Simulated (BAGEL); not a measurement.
**SiH2OF (SMILES O[SiH]F) at UHF/3-21G (density fitting with qzvpp-jkfit)**

What is the vertical ionisation energy of SiH2OF at UHF/3-21G (density fitting with qzvpp-jkfit)? 

Program for the calculation: BAGEL 1.2.2.

3 further runs of the same task are left out: 2 that didn't finish, 1 set aside as unsound or not needed.

### 1 The system as given

The species is SiH2OF (5 atoms), meant as a doublet with charge 0. As SMILES, `O[SiH]F`. Geometry: relaxed at PBE0-D4/def2-TZVP. This is one conformer, not always the lowest.

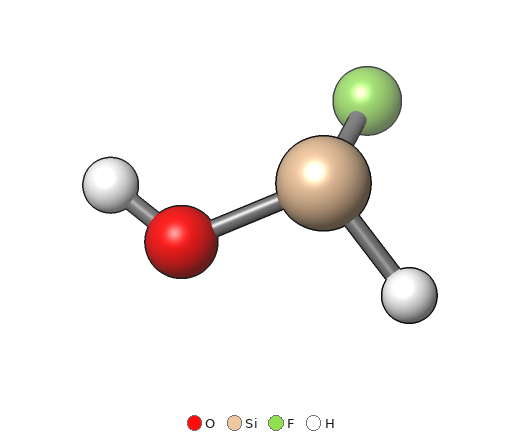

The structure, seen from a chosen angle (oxygen red, silicon light orange, fluorine green, hydrogen white).

### 2 A single-point energy at UHF/3-21G (density fitting with qzvpp-jkfit)

Input file input.json:

```json
{ "bagel" : [

{
  "title" : "molecule",
  "basis" : "3-21g",
  "df_basis" : "qzvpp-jkfit",
  "angstrom" : true,
  "geometry" : [
    { "atom" : "O", "xyz" : [      -0.615200,      -0.884600,      -0.276300 ] },
    { "atom" : "Si", "xyz" : [       0.283900,       0.245700,       0.493100 ] },
    { "atom" : "F", "xyz" : [       0.207000,       1.646500,      -0.283100 ] },
    { "atom" : "H", "xyz" : [      -1.564500,      -0.765100,      -0.338000 ] },
    { "atom" : "H", "xyz" : [       1.688800,      -0.242600,       0.404400 ] }
  ]
},

{ "title" : "uhf", "nopen" : 1 },

{ "title" : "print", "file" : "orbitals.molden", "orbitals" : true }

]}
```

The run is started by

```bash
$ BAGEL_NUM_THREADS=1 BAGEL input.json > input.out
```

What it wrote:

```text
* using 1 threads per process

  ===============================================================
  ===============================================================

  *** Geometry ***

  { "atom" : "O", "xyz" : [     -1.162560,     -1.671652,     -0.522131 ] },
  { "atom" : "Si", "xyz" : [      0.536493,      0.464306,      0.931824 ] },
  { "atom" : "F", "xyz" : [      0.391173,      3.111434,     -0.534981 ] },
  { "atom" : "H", "xyz" : [     -2.956477,     -1.445829,     -0.638727 ] },
  { "atom" : "H", "xyz" : [      3.191369,     -0.458448,      0.764205 ] },

  Number of auxiliary basis functions:      318

  Since a DF basis is specified, we compute 2- and 3-index integrals:
    o Being stored without compression. Storage requirement is 0.003 GB

  Number of basis functions:       35
  Number of electrons      :       33

    * METHOD: MOLECULE                             0.08

  *** Open-shell HF ***

  === Nuclear Repulsion ===
   110.1367669093

      * DIIS with orbital gradients will be used.

  === UHF iteration (3-21g) ===
      0       -461.79544349          0.08024885           0.02
      1       -461.91033612          0.04732569           0.02
      2       -461.94299176          0.02760419           0.02
      3       -461.95825455          0.00130743           0.02
      4       -461.95851054          0.00063527           0.02
      5       -461.95855605          0.00021036           0.02
      6       -461.95857235          0.00005606           0.02
      7       -461.95857571          0.00002278           0.02
      8       -461.95857644          0.00000999           0.02
      9       -461.95857657          0.00000466           0.02
     10       -461.95857658          0.00000135           0.02
     11       -461.95857658          0.00000062           0.02
     12       -461.95857659          0.00000027           0.02
     13       -461.95857659          0.00000010           0.02
     14       -461.95857659          0.00000005           0.02
     15       -461.95857659          0.00000002           0.02
     16       -461.95857659          0.00000001           0.02
     17       -461.95857659          0.00000001           0.02
    * SCF iteration converged.

    * S^2 (UHF) is 0.7532

    * Permanent dipole moment:
           (    0.596992,     0.134453,    -0.672808) a.u.

    * METHOD: UHF                                  0.40

    * METHOD: PRINT                                0.00

  ===============================================================
```

It took 0.72 s on 1 thread of Intel Xeon Platinum 8488C (Sapphire Rapids), shared host.

### 3 The singlet cation at the same level

Input file input.json:

```json
{ "bagel": [

{
  "title": "molecule",
  "basis": "3-21g",
  "df_basis": "qzvpp-jkfit",
  "angstrom": "true",
  "geometry": [
    { "atom": "O", "xyz": [      -0.615200,      -0.884600,      -0.276300 ] },
    { "atom": "Si", "xyz": [       0.283900,       0.245700,       0.493100 ] },
    { "atom": "F", "xyz": [       0.207000,       1.646500,      -0.283100 ] },
    { "atom": "H", "xyz": [      -1.564500,      -0.765100,      -0.338000 ] },
    { "atom": "H", "xyz": [       1.688800,      -0.242600,       0.404400 ] }
  ]
},

{
  "title": "hf",
  "charge": 1
},

{
  "title": "print",
  "file": "orbitals.molden",
  "orbitals": "true"
}

]}
```

The run is started by

```bash
$ BAGEL_NUM_THREADS=1 BAGEL input.json > input.out
```

What it wrote:

```text
* using 1 threads per process

  ===============================================================
  ===============================================================

  *** Geometry ***

  { "atom" : "O", "xyz" : [     -1.162560,     -1.671652,     -0.522131 ] },
  { "atom" : "Si", "xyz" : [      0.536493,      0.464306,      0.931824 ] },
  { "atom" : "F", "xyz" : [      0.391173,      3.111434,     -0.534981 ] },
  { "atom" : "H", "xyz" : [     -2.956477,     -1.445829,     -0.638727 ] },
  { "atom" : "H", "xyz" : [      3.191369,     -0.458448,      0.764205 ] },

  Number of auxiliary basis functions:      318

  Since a DF basis is specified, we compute 2- and 3-index integrals:
    o Being stored without compression. Storage requirement is 0.003 GB

  Number of basis functions:       35
  Number of electrons      :       33

    * METHOD: MOLECULE                             0.06

  *** RHF ***

  === Nuclear Repulsion ===
   110.1367669093

      * DIIS with orbital gradients will be used.

  === RHF iteration (3-21g) ===
      0       -461.45407169          0.04126886           0.01
      1       -461.57018366          0.02909629           0.01
      2       -461.63661737          0.00193320           0.01
      3       -461.63737514          0.00104052           0.01
      4       -461.63750784          0.00029901           0.01
      5       -461.63754186          0.00007612           0.01
      6       -461.63754407          0.00002094           0.01
      7       -461.63754425          0.00000569           0.01
      8       -461.63754426          0.00000181           0.01
      9       -461.63754426          0.00000063           0.01
     10       -461.63754426          0.00000026           0.01
     11       -461.63754426          0.00000008           0.01
     12       -461.63754426          0.00000003           0.01
     13       -461.63754426          0.00000002           0.01
     14       -461.63754426          0.00000001           0.01
    * SCF iteration converged.

    * Permanent dipole moment:
           (    0.315215,     0.387372,    -1.730735) a.u.

    * METHOD: HF                                   0.18

    * METHOD: PRINT                                0.00

  ===============================================================
```

It took 0.5 s on 1 thread of Intel Xeon Platinum 8488C (Sapphire Rapids), shared host.

### 4 What came out

At UHF/3-21G (density fitting with qzvpp-jkfit):

| quantity | value |
| --- | --- |
| doublet SiH2OF: total energy | -461.95858 Eh |
| doublet SiH2OF: dipole moment | 2.31 D |
| doublet SiH2OF: ⟨S²⟩ | 0.753 |
| singlet cation: total energy | -461.63754 Eh |
| singlet cation: HOMO energy | -21.21 eV |
| singlet cation: LUMO energy | -8.11 eV |
| singlet cation: HOMO–LUMO gap | 13.10 eV |
| vertical ionisation energy (to the singlet cation) | 8.736 eV |

In words: The vertical ionisation energy comes to 8.74 eV (843 kJ/mol). Only the singlet of the ionised species was computed; a triplet could lie lower.
